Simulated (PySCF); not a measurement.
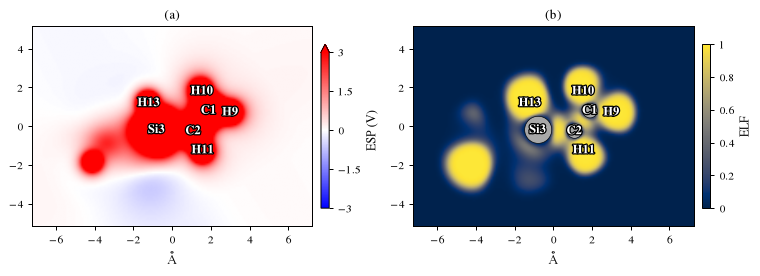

Figure. C3H12NPSi3 (SMILES C=C[SiH2]P([SiH3])[SiH2]N=C). (a) molecular electrostatic potential; (b) ELF on the plane of atoms C1, C2 and Si3. Grey discs cover the atomic cores in the ELF map.

Geometry: GFN2-xTB.

The calculation used PBE0/pcSseg-1, SCF density, gas phase, non-relativistic (PySCF).

Input

```
{"job": {"kind": "nmr", "xc": "PBE0", "basis": "pcSseg-1"}, "charge": 0, "multiplicity": 1}
C     -3.922846     0.787493    -0.644589
C     -2.731216     1.042798    -1.159819
Si    -1.183426     1.438504    -0.168319
P      0.420990     0.089170    -0.928468
Si    -0.261934    -1.898541    -0.193411
Si     2.010423     0.630400     0.539730
N      3.019267    -0.754854     0.597994
C      4.141516    -1.043803     0.132504
H     -4.781534     0.547987    -1.253933
H     -4.094932     0.812578     0.419069
H     -2.613425     1.001647    -2.236618
H     -0.728008     2.808791    -0.431777
H     -1.447008     1.296912     1.270366
H     -0.461789    -1.941478     1.257200
H     -1.538493    -2.163900    -0.860190
H      0.743150    -2.878276    -0.597890
H      1.551656     0.724204     1.924687
H      2.553930     1.914543     0.083647
H      4.530884    -2.048912     0.276241
H      4.787647    -0.354585    -0.416119
```

Command:

```sh
OMP_NUM_THREADS=1 python probes_run.py task.json out
```

**Describe what can be read from this map.**

The plane passes through C, Si and H nuclei.
C–C (1.32 Å): the ELF peaks at about 0.95 between the atoms; a short, multiple covalent bond.
C–Si (1.88 Å): the ELF peaks at about 0.95 between the atoms; a shared electron pair.
C–H (1.08 Å): the ELF climbs to about 1 towards the hydrogen, as it does in any bond to H: a covalent bond by its length.
Si–H (1.47 Å): the ELF climbs to about 1 towards the hydrogen.
Outside the dense part of the molecule the potential is most negative (−0.6 V) near P4, which lies off the plane.

Run time: the PBE0/pcSseg-1 NMR shielding run behind this (20 atoms in its input) took 52 s of wall time on one thread of Arm Neoverse V2, with a peak memory of 1.1 GiB. The host was shared with other jobs, which can slow a run.
